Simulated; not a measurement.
```sh
dft run in.yaml --threads 2 --pin off --events-out ev --progress --plain --max-ram 4352MiB
```

```yaml
crystal:
  periodic: [false, false, false]
  atoms:
    - {symbol: C, position_ang: [-0.446622, 4.163668, -2.461628]}
    - {symbol: B, position_ang: [-0.333586, 2.877551, -1.829079]}
    - {symbol: F, position_ang: [-0.231024, 1.707587, -1.254639]}
    - {symbol: H, position_ang: [1.299894, -13.040016, 7.226424]}
basis:
  gaussian: {orbitals: "def2-TZVPPD.json"}
total_charge: -1
hamiltonian: {xc: pbe0, dispersion: d4}
output: {orbitals: {seedname: orbitals}}
```

Describe the molecule in this file.

It has 4 atoms: 1 carbon, 1 hydrogen, 1 boron and 1 fluorine (CHBF⁻). Judged by distances it falls into 2 fragments: CBF, H. All atoms lie on one plane. Coordination: 1 B linear.

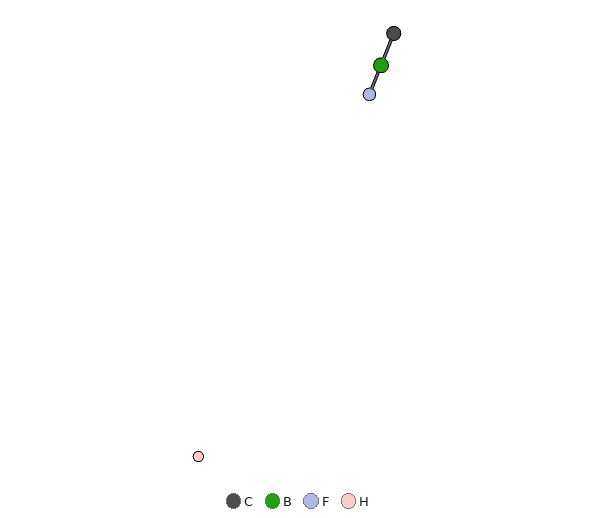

A run of the PBE0-D4/def2-TZVPPD calculation behind this (4 atoms in its input) took 10 s of wall time on 2 threads of AMD EPYC 9R45. The host was shared, so the time is rough. The program was a development build.
